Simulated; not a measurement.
## Thread scaling of a slab run: Ag(111), 3x3 cell, 4 layers

How many threads does one SCF run on Ag(111), 3x3 cell, 4 layers use well?

Calculated with an electronic-structure code; plane-wave DFT, PBE, built-in PAW.

## 1. The starting structure

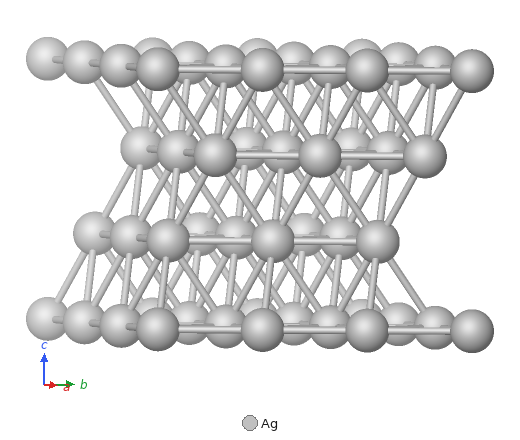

Start, viewed from the side, with the c axis up; silver light grey. Some periodic images of atoms are drawn too.

The cell holds 36 atoms: 36 Ag. Cell: a = 8.676 Å, b = 8.676 Å, c = 25.084 Å, α = 90.0°, β = 90.0°, γ = 60.0°. Vacuum lies along c.

## 2. Run, threads 56

One input is run on fewer and fewer threads, with nothing else on the machine.

input.yaml reads:

```yaml
crystal:
  lattice:
    - [8.6762002052, 0.0, 0.0]
    - [4.3381001026, 7.513809786, 0.0]
    - [0.0, 0.0, 25.084087803]
  atoms:
    - { symbol: Ag, position: [0.0, 0.0, 0.3587931947] }
    - { symbol: Ag, position: [0.1111111111, 0.1111111111, 0.4529310649] }
    - { symbol: Ag, position: [0.2222222222, 0.2222222222, 0.5470689351] }
    - { symbol: Ag, position: [0.0, 0.0, 0.6412068053] }
    - { symbol: Ag, position: [0.0, 0.3333333333, 0.3587931947] }
    - { symbol: Ag, position: [0.1111111111, 0.4444444444, 0.4529310649] }
    - { symbol: Ag, position: [0.2222222222, 0.5555555556, 0.5470689351] }
    - { symbol: Ag, position: [0.0, 0.3333333333, 0.6412068053] }
    - { symbol: Ag, position: [0.0, 0.6666666667, 0.3587931947] }
    - { symbol: Ag, position: [0.1111111111, 0.7777777778, 0.4529310649] }
    - { symbol: Ag, position: [0.2222222222, 0.8888888889, 0.5470689351] }
    - { symbol: Ag, position: [0.0, 0.6666666667, 0.6412068053] }
    - { symbol: Ag, position: [0.3333333333, 0.0, 0.3587931947] }
    - { symbol: Ag, position: [0.4444444444, 0.1111111111, 0.4529310649] }
    - { symbol: Ag, position: [0.5555555556, 0.2222222222, 0.5470689351] }
    - { symbol: Ag, position: [0.3333333333, 0.0, 0.6412068053] }
    - { symbol: Ag, position: [0.3333333333, 0.3333333333, 0.3587931947] }
    - { symbol: Ag, position: [0.4444444444, 0.4444444444, 0.4529310649] }
    - { symbol: Ag, position: [0.5555555556, 0.5555555556, 0.5470689351] }
    - { symbol: Ag, position: [0.3333333333, 0.3333333333, 0.6412068053] }
    - { symbol: Ag, position: [0.3333333333, 0.6666666667, 0.3587931947] }
    - { symbol: Ag, position: [0.4444444444, 0.7777777778, 0.4529310649] }
    - { symbol: Ag, position: [0.5555555556, 0.8888888889, 0.5470689351] }
    - { symbol: Ag, position: [0.3333333333, 0.6666666667, 0.6412068053] }
    - { symbol: Ag, position: [0.6666666667, 0.0, 0.3587931947] }
    - { symbol: Ag, position: [0.7777777778, 0.1111111111, 0.4529310649] }
    - { symbol: Ag, position: [0.8888888889, 0.2222222222, 0.5470689351] }
    - { symbol: Ag, position: [0.6666666667, 0.0, 0.6412068053] }
    - { symbol: Ag, position: [0.6666666667, 0.3333333333, 0.3587931947] }
    - { symbol: Ag, position: [0.7777777778, 0.4444444444, 0.4529310649] }
    - { symbol: Ag, position: [0.8888888889, 0.5555555556, 0.5470689351] }
    - { symbol: Ag, position: [0.6666666667, 0.3333333333, 0.6412068053] }
    - { symbol: Ag, position: [0.6666666667, 0.6666666667, 0.3587931947] }
    - { symbol: Ag, position: [0.7777777778, 0.7777777778, 0.4529310649] }
    - { symbol: Ag, position: [0.8888888889, 0.8888888889, 0.5470689351] }
    - { symbol: Ag, position: [0.6666666667, 0.6666666667, 0.6412068053] }
kpoints:
  mp_grid: { grid: [5, 5, 1] }
hamiltonian:
  xc: pbe
scf:
  occupations: { method: fermi_dirac, width: 0.1 }
  convergence: { dr2_threshold: 1.0e-08 }
efield:
  axis: 3
  dipole_correction: true
  ramp_position: 0.97
  ramp_width: 0.06
output:
  write_potential: true
  write_density: true
  volumetric_format: npy
```

Started as:

```sh
$ dft run input.yaml --threads 56 --pin off --max-ram 81920MiB --backend cpu --events-out ev --progress --plain --runs-dir out
```

Numbers of over 12 decimals in the logs are rounded to 6 here.

The log of the run:

```text
Engine: dft, aarch64-unknown-linux-gnu
Pseudopotentials: kind: paw
Pseudopotential: Ag, paw, valence charge 19, recommended cutoff 420 eV (normal), Ag.paw
Functional definition: PBE
  parameter kappa = 0.804
  parameter beta = 0.066725
  exchange = pbe_x(kappa = kappa, mu = beta*pi^2/3)
  correlation = pbe_c(beta = beta)
Crystal: 36 atoms, lattice volume = 1635.265 Å³
Basis set: ecut = 420 eV, 31997 PW (Γ)
Bands: 411, of which v1, the nominal top of the filled ones, is band 342 counted from 1 (341 counted from 0)
Symmetry: 54 space group operations
k-points: 5 of 25 (time reversal used)
Non-local potential: Ag, projectors of the file, l = 0: 3, l = 1: 2, l = 2: 2, l = 3: 1
PAW form: soft (Blöchl's): semilocal exchange-correlation on the pseudo side does not see the compensation charge
PAW one-centre angular grid: Ag, 590 points (default); XC on 64 Gauss nodes
Initial density: superposition of atomic densities (neutral atoms: chi_scale 0, normalization atom), corrected by the library's trained network
Initial wavefunctions: pseudopotential atomic-orbital guess
Functional: x = pbe(κ = 0.804, μ = 0.219515), c = pbe(β = 0.066725)
SCF iter   1: F=—  HF=-273253.700208 eV  |F-HF|=—  |Δ(HF+E_count)|=         —  Δρ=8.72e-4  dr2=3.60e-2  ethr=1.77e-3  p=-0.000 e·Å  D=-1.05e-13 V/Å  ΔV_dip=0.00 eV  dr2_dipole=4.13e-7  V_vac-E_F(+/−)=4.36/4.36 eV  ⟨swp⟩=6.0  Hψ=7938  notcnv=0  defer=143
efield: sawtooth ramp at fractional position 0.9700 (set: `efield.ramp_position`, or a place that a band, a saddle search or an elastic batch's reference lends), width 0.0600; the density the first Hamiltonian is built on has a dipole p = -0.000 e·Å; the dipole correction subtracts the counter field D = -1.05e-13 V/Å, which shifts the + side's vacuum level by +0.00 eV against the − side's; the planar-averaged density in the ramp window peaks in size at 3.3e-6 e/Å³
preconditioner: auto → LDOS  [metal: Δε(μ)=0.052 eV  Ē_g=9.161 eV  σ=0.100 eV  W_gap=0.13  n_scr=372 (ndim 8)  ℏωp=18.3 eV  f_vac=0.583  D(μ)=12.19/eV (n_scr^D=50)  β→1.0]
SCF iter   2: F=—  HF=-273253.750835 eV  |F-HF|=—  |Δ(HF+E_count)|=   5.06e-2  Δρ=9.61e-4  dr2=2.09e-2  ethr=5.26e-6  p=-0.000 e·Å  D=-8.71e-6 V/Å  ΔV_dip=0.00 eV  dr2_dipole=2.71e-7  V_vac-E_F(+/−)=4.46/4.46 eV  ⟨swp⟩=3.0  Hψ=5054  notcnv=0  defer=219
SCF iter   3: F=—  HF=-273253.745599 eV  |F-HF|=—  |Δ(HF+E_count)|=   5.24e-3  Δρ=1.81e-4  dr2=1.02e-3  ethr=3.06e-6  p=-0.000 e·Å  D=-4.78e-6 V/Å  ΔV_dip=0.00 eV  dr2_dipole=9.34e-8  V_vac-E_F(+/−)=4.46/4.46 eV  ⟨swp⟩=2.6  Hψ=3235  notcnv=0  defer=219
SCF iter   4: F=—  HF=-273253.746047 eV  |F-HF|=—  |Δ(HF+E_count)|=   4.48e-4  Δρ=4.99e-5  dr2=7.34e-5  ethr=1.49e-7  p=-0.000 e·Å  D=-1.39e-6 V/Å  ΔV_dip=0.00 eV  dr2_dipole=1.04e-8  V_vac-E_F(+/−)=4.46/4.46 eV  ⟨swp⟩=3.0  Hψ=3459  notcnv=0  defer=219
SCF iter   5: F=—  HF=-273253.745542 eV  |F-HF|=—  |Δ(HF+E_count)|=   5.05e-4  Δρ=2.46e-5  dr2=7.94e-6  ethr=1.07e-8  p=-0.000 e·Å  D=-4.58e-7 V/Å  ΔV_dip=0.00 eV  dr2_dipole=1.78e-9  V_vac-E_F(+/−)=4.47/4.47 eV  ⟨swp⟩=2.0  Hψ=2836  notcnv=0  defer=219
SCF iter   6: F=—  HF=-273253.746597 eV  |F-HF|=—  |Δ(HF+E_count)|=   1.05e-3  Δρ=5.45e-6  dr2=1.07e-6  ethr=1.16e-9  p=-0.000 e·Å  D=-1.87e-7 V/Å  ΔV_dip=0.00 eV  dr2_dipole=4.27e-10  V_vac-E_F(+/−)=4.47/4.47 eV  ⟨swp⟩=2.0  Hψ=2912  notcnv=0  defer=217
SCF iter   7: F=—  HF=-273253.746597 eV  |F-HF|=—  |Δ(HF+E_count)|=   6.84e-7  Δρ=2.62e-6  dr2=1.39e-7  ethr=1.56e-10  p=-0.000 e·Å  D=-5.52e-8 V/Å  ΔV_dip=0.00 eV  dr2_dipole=7.58e-11  V_vac-E_F(+/−)=4.47/4.47 eV  ⟨swp⟩=2.0  Hψ=2830  notcnv=0  defer=217
SCF iter   8: F=—  HF=-273253.746597 eV  |F-HF|=—  |Δ(HF+E_count)|=   8.27e-8  Δρ=4.74e-7  dr2=1.25e-8  ethr=2.03e-11  p=0.000 e·Å  D=2.36e-8 V/Å  ΔV_dip=-0.00 eV  dr2_dipole=5.46e-15  V_vac-E_F(+/−)=4.47/4.47 eV  ⟨swp⟩=3.0  Hψ=2845  notcnv=0  defer=217
SCF iter   9: F=-273253.746597 eV  HF=-273253.746597 eV  |F-HF|=2.33e-10  |Δ(HF+E_count)|=   2.79e-9  Δρ=1.08e-7  dr2=2.48e-10  ethr=1.46e-12  p=0.000 e·Å  D=1.30e-8 V/Å  ΔV_dip=-0.00 eV  dr2_dipole=5.69e-14  V_vac-E_F(+/−)=4.47/4.47 eV  ⟨swp⟩=15.0  Hψ=7918  notcnv=0
SCF 1 converged in 9 iterations: F = -273253.746597 eV  dr2 = 2.48e-10
  greatest PAW one-centre occupation: 1.000 electrons in one spin orbital (limit 2), on the Ag atom at site 34 (counted from 0), in its partial waves of l = 0
WARN: The output density's exchange-correlation potential varies sharply where the density is thin. Do not read a vacuum level from v_tot or v_xc, or from such a field of the output density. On a cell that repeats whose density bears no net charge and no dipole along the vacuum's axis use v_es (v_loc + v_h of the components); under efield.dipole_correction with no amplitude use v_es + v_field, which holds any externa [...]
SCF converged after 9 iterations
Free energy (F): -273253.746597 eV
Harris-Foulkes:  -273253.746597 eV  (|F-HF|=2.33e-10)
Internal energy: -273253.344255 eV  (E = F + TS)
E sigma→0 (E₀):  -273253.545426 eV
Entropy (-TS):   -0.402342 eV (-11.176 meV/atom)
Fermi energy:    3.780022 eV
Dipole field:    D = -0.000000 V/Å  (p = -0.000001 e·Å, saw-weighted, corrected)
Work function:   Φ+ = 4.4660 eV   Φ− = 4.4660 eV
Levels:          The Fermi level and band energies are counted from a zero that moves with the ramp; work functions are not
--- Per-component energies (eV) ---
  E_band       = -17673.245565
  E_kinetic    = 18985.167735
  E_local      = -1165150.703807  (includes V_loc(G=0)·N_el)
  E_nonlocal   = 2885.156908
  E_hartree    = 574439.804159
  E_xc         = -6646.864426
  E_vxc        = -8443.972595  (∫ρ·V_xc dr)
  E_paw        = -140479.974919  (= ΣΔE_a)
  E_vpaw       = -14828.499427  (= ΣTr[D̂ρ^β])
  E_aug_tail   = 0.011737  (compensation charges beyond the density's cutoff)
  E_efield     = 0.000000  (sawtooth field / dipole correction)
  E_vefield    = 0.000000  (∫n·V_field dr)
  E_ewald      = 442714.058358
  E_smearing   = -0.402342  (= −TS)
  E_closure    = -0.000000  (closes the sum)
  Σ components = -273253.746597   (vs F -273253.746597, Δ=0.00e0)
--- Band table (eV; the first three rows and the last of 5) ---
  k-point 0: bands = [... 338 lower, 1.5769, 2.7749, 3.3455, 3.3455, 3.3455, 3.3455, 3.3455, 3.3455, ... 65 higher]
  k-point 1: bands = [... 338 lower, 2.4934, 2.8311, 2.9517, 3.0107, 3.0107, 4.0056, 4.0056, 4.2393, ... 65 higher]
  k-point 2: bands = [... 338 lower, 3.4042, 3.4419, 3.5649, 3.5649, 4.0238, 4.0951, 4.0951, 4.2110, ... 65 higher]
  k-point 4: bands = [... 338 lower, 3.5298, 3.7923, 3.7923, 3.8139, 4.0481, 4.1769, 4.1769, 4.3722, ... 65 higher]
```

Elapsed: 33 s, on 56 threads of Arm Neoverse N1, host not shared; peak memory 14 GiB; 27 min of CPU time.

The column dr2 measures how far the density is from self-consistency, as an energy; F and HF (Harris–Foulkes) agree once it is small.

This step gave:

- energy at zero smearing: -273253.5454 eV
- work function, upper face: 4.466 eV
- dipole along the normal: -8.97e-7 e·Å
- wall time: 32.83 s
- core time: 30.64 min

Running mean over a fixed 2.6 Å (it still follows the layers) of the planar mean; the ramp of the sawtooth is left out. The electron's electrostatic potential energy less the Fermi level by z:

| z (Å) | electron's electrostatic potential energy less the Fermi level (eV) |
| --- | --- |
| 4 | 4.47 |
| 6 | 4.37 |
| 8 | -2.33 |
| 10 | -6.65 |
| 12 | -6.27 |
| 14 | -5.61 |
| 16 | -5.10 |
| 18 | 2.90 |
| 20 | 4.46 |
| 22 | 4.47 |

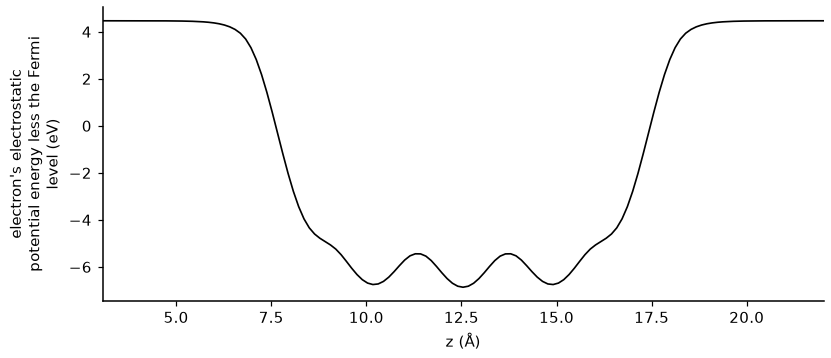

Electron's electrostatic potential energy less the Fermi level against z.

The work function of the upper face is 4.47 eV.

## 3. Run, threads 28

input.yaml is that of step 2.

Started as:

```sh
$ dft run input.yaml --threads 28 --pin off --max-ram 81920MiB --backend cpu --events-out ev --progress --plain --runs-dir out
```

The log of the run:

```text
[...]
Crystal: 36 atoms, lattice volume = 1635.265 Å³
Basis set: ecut = 420 eV, 31997 PW (Γ)
Bands: 411, of which v1, the nominal top of the filled ones, is band 342 counted from 1 (341 counted from 0)
[... 1 set-up line as in the run before ...]
k-points: 5 of 25 (time reversal used)
[...]
k-point 0: bands = [... 338 lower, 1.5769, 2.7749, 3.3455, 3.3455, 3.3455, 3.3455, 3.3455, 3.3455, ... 65 higher]
  k-point 1: bands = [... 338 lower, 2.4934, 2.8311, 2.9517, 3.0107, 3.0107, 4.0056, 4.0056, 4.2393, ... 65 higher]
  k-point 2: bands = [... 338 lower, 3.4042, 3.4419, 3.5649, 3.5649, 4.0238, 4.0951, 4.0951, 4.2110, ... 65 higher]
  k-point 4: bands = [... 338 lower, 3.5298, 3.7923, 3.7923, 3.8139, 4.0481, 4.1769, 4.1769, 4.3722, ... 65 higher]
[key lines of the parts left out:]
SCF converged after 9 iterations
Free energy (F): -273253.746597 eV
Fermi energy:    3.780022 eV
Dipole field:    D = -0.000000 V/Å  (p = -0.000000 e·Å, saw-weighted, corrected)
Work function:   Φ+ = 4.4660 eV   Φ− = 4.4660 eV
```

The job ended after 54 s (28 threads; peak memory 14 GiB; 23 min of CPU time).

The work function of the upper face is 4.47 eV.

## 4. Run, threads 16

input.yaml is that of step 3.

Started as:

```sh
$ dft run input.yaml --threads 16 --pin off --max-ram 81920MiB --backend cpu --events-out ev --progress --plain --runs-dir out
```

The log of the run:

```text
[...]
Crystal: 36 atoms, lattice volume = 1635.265 Å³
Basis set: ecut = 420 eV, 31997 PW (Γ)
Bands: 411, of which v1, the nominal top of the filled ones, is band 342 counted from 1 (341 counted from 0)
[... 1 set-up line as in the run before ...]
k-points: 5 of 25 (time reversal used)
[...]
k-point 0: bands = [... 338 lower, 1.5769, 2.7749, 3.3455, 3.3455, 3.3455, 3.3455, 3.3455, 3.3455, ... 65 higher]
  k-point 1: bands = [... 338 lower, 2.4934, 2.8311, 2.9517, 3.0107, 3.0107, 4.0056, 4.0056, 4.2393, ... 65 higher]
  k-point 2: bands = [... 338 lower, 3.4042, 3.4419, 3.5649, 3.5649, 4.0238, 4.0951, 4.0951, 4.2110, ... 65 higher]
  k-point 4: bands = [... 338 lower, 3.5298, 3.7923, 3.7923, 3.8139, 4.0481, 4.1769, 4.1769, 4.3722, ... 65 higher]
[key lines of the parts left out:]
SCF converged after 9 iterations
Free energy (F): -273253.746597 eV
Fermi energy:    3.780021 eV
Dipole field:    D = -0.000000 V/Å  (p = -0.000001 e·Å, saw-weighted, corrected)
Work function:   Φ+ = 4.4660 eV   Φ− = 4.4660 eV
```

Run time: 87 s. Hardware: 16 threads; peak memory 14 GiB.

The work function of the upper face is 4.47 eV.

## 5. Run, threads 8

input.yaml is that of step 4.

Started as:

```sh
$ dft run input.yaml --threads 8 --pin off --max-ram 81920MiB --backend cpu --events-out ev --progress --plain --runs-dir out
```

The log of the run:

```text
[...]
Crystal: 36 atoms, lattice volume = 1635.265 Å³
Basis set: ecut = 420 eV, 31997 PW (Γ)
Bands: 411, of which v1, the nominal top of the filled ones, is band 342 counted from 1 (341 counted from 0)
[... 1 set-up line as in the run before ...]
k-points: 5 of 25 (time reversal used)
[...]
k-point 0: bands = [... 338 lower, 1.5769, 2.7749, 3.3455, 3.3455, 3.3455, 3.3455, 3.3455, 3.3455, ... 65 higher]
  k-point 1: bands = [... 338 lower, 2.4934, 2.8311, 2.9517, 3.0107, 3.0107, 4.0056, 4.0056, 4.2393, ... 65 higher]
  k-point 2: bands = [... 338 lower, 3.4042, 3.4419, 3.5649, 3.5649, 4.0238, 4.0951, 4.0951, 4.2110, ... 65 higher]
  k-point 4: bands = [... 338 lower, 3.5298, 3.7923, 3.7923, 3.8139, 4.0481, 4.1769, 4.1769, 4.3722, ... 65 higher]
[key lines of the parts left out:]
SCF converged after 9 iterations
Free energy (F): -273253.746597 eV
Fermi energy:    3.780022 eV
Dipole field:    D = -0.000000 V/Å  (p = -0.000001 e·Å, saw-weighted, corrected)
Work function:   Φ+ = 4.4660 eV   Φ− = 4.4660 eV
```

Run time: 2.7 min. Hardware: 8 threads; peak memory 13 GiB.

The work function of the upper face is 4.47 eV.

## 6. Run, threads 4

input.yaml is that of step 5.

Started as:

```sh
$ dft run input.yaml --threads 4 --pin off --max-ram 81920MiB --backend cpu --events-out ev --progress --plain --runs-dir out
```

The log of the run:

```text
[...]
Crystal: 36 atoms, lattice volume = 1635.265 Å³
Basis set: ecut = 420 eV, 31997 PW (Γ)
Bands: 411, of which v1, the nominal top of the filled ones, is band 342 counted from 1 (341 counted from 0)
[... 1 set-up line as in the run before ...]
k-points: 5 of 25 (time reversal used)
[...]
k-point 0: bands = [... 338 lower, 1.5769, 2.7749, 3.3455, 3.3455, 3.3455, 3.3455, 3.3455, 3.3455, ... 65 higher]
  k-point 1: bands = [... 338 lower, 2.4934, 2.8311, 2.9517, 3.0107, 3.0107, 4.0056, 4.0056, 4.2393, ... 65 higher]
  k-point 2: bands = [... 338 lower, 3.4042, 3.4419, 3.5649, 3.5649, 4.0238, 4.0951, 4.0951, 4.2110, ... 65 higher]
  k-point 4: bands = [... 338 lower, 3.5298, 3.7923, 3.7923, 3.8139, 4.0481, 4.1769, 4.1769, 4.3722, ... 65 higher]
[key lines of the parts left out:]
SCF converged after 9 iterations
Free energy (F): -273253.746597 eV
Fermi energy:    3.780022 eV
Dipole field:    D = -0.000000 V/Å  (p = -0.000000 e·Å, saw-weighted, corrected)
Work function:   Φ+ = 4.4660 eV   Φ− = 4.4660 eV
```

The job ended after 5.4 min (4 threads; peak memory 11 GiB).

The work function of the upper face is 4.47 eV.

## 7. Run, threads 2

input.yaml is that of step 6.

Started as:

```sh
$ dft run input.yaml --threads 2 --pin off --max-ram 81920MiB --backend cpu --events-out ev --progress --plain --runs-dir out
```

The log of the run:

```text
[...]
Crystal: 36 atoms, lattice volume = 1635.265 Å³
Basis set: ecut = 420 eV, 31997 PW (Γ)
Bands: 411, of which v1, the nominal top of the filled ones, is band 342 counted from 1 (341 counted from 0)
[... 1 set-up line as in the run before ...]
k-points: 5 of 25 (time reversal used)
[...]
k-point 0: bands = [... 338 lower, 1.5769, 2.7749, 3.3455, 3.3455, 3.3455, 3.3455, 3.3455, 3.3455, ... 65 higher]
  k-point 1: bands = [... 338 lower, 2.4934, 2.8311, 2.9517, 3.0107, 3.0107, 4.0056, 4.0056, 4.2393, ... 65 higher]
  k-point 2: bands = [... 338 lower, 3.4042, 3.4419, 3.5649, 3.5649, 4.0238, 4.0951, 4.0951, 4.2110, ... 65 higher]
  k-point 4: bands = [... 338 lower, 3.5298, 3.7923, 3.7923, 3.8139, 4.0481, 4.1769, 4.1769, 4.3722, ... 65 higher]
[key lines of the parts left out:]
SCF converged after 9 iterations
Free energy (F): -273253.746597 eV
Fermi energy:    3.780022 eV
Dipole field:    D = -0.000000 V/Å  (p = -0.000001 e·Å, saw-weighted, corrected)
Work function:   Φ+ = 4.4660 eV   Φ− = 4.4660 eV
```

Elapsed: 11 min, on 2 threads; peak memory 7.3 GiB; 21 min of CPU time.

The work function of the upper face is 4.47 eV.

## 8. Side by side

Results by setting:

| threads | wall time (s) | core time (min) |
| --- | --- | --- |
| 2 | 640.3 | 21.34 |
| 4 | 323.2 | 21.54 |
| 8 | 164.7 | 21.96 |
| 16 | 86.96 | 23.19 |
| 28 | 53.6 | 25.01 |
| 56 | 32.83 | 30.64 |

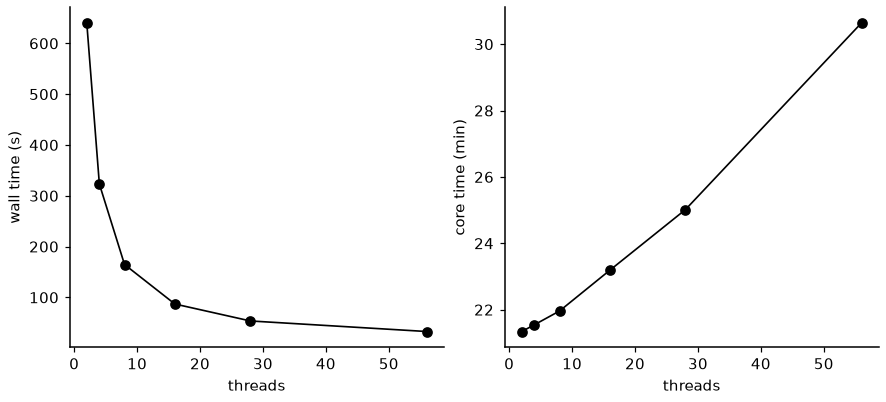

The series as plots.

## 9. What came out

| Property | Result |
| --- | --- |
| wall time on 56 threads | 33 s |
| wall time on 28 threads | 54 s |
| wall time on 16 threads | 87 s |
| wall time on 8 threads | 2.7 min |
| wall time on 4 threads | 5.4 min |
| wall time on 2 threads | 11 min |

**Reading.** Against 2 threads, the parallel efficiency is 99 % on 4, 97 % on 8, 92 % on 16, 85 % on 28 and 70 % on 56; it stays over 70 % up to 28 threads. The shortest run takes 33 s on 56 threads. The work function agrees within 0.0 meV across the runs. Each time is from one run.

[Logs are printed without paths, hosts, clocks, repeated set-up lines and the standing remarks that a program may print on its own settings, such as how far it seeks lower states.]

[Hosts, paths, dates, database ids (printed as entryN), source tags and the programs' standing remarks are cut or masked in the printed files.]

[Maps of the electrostatic potential energy from the program leave out the sawtooth potential of an applied field or a dipole correction, so their vacuum need not be flat; planar profiles and work functions include it.]
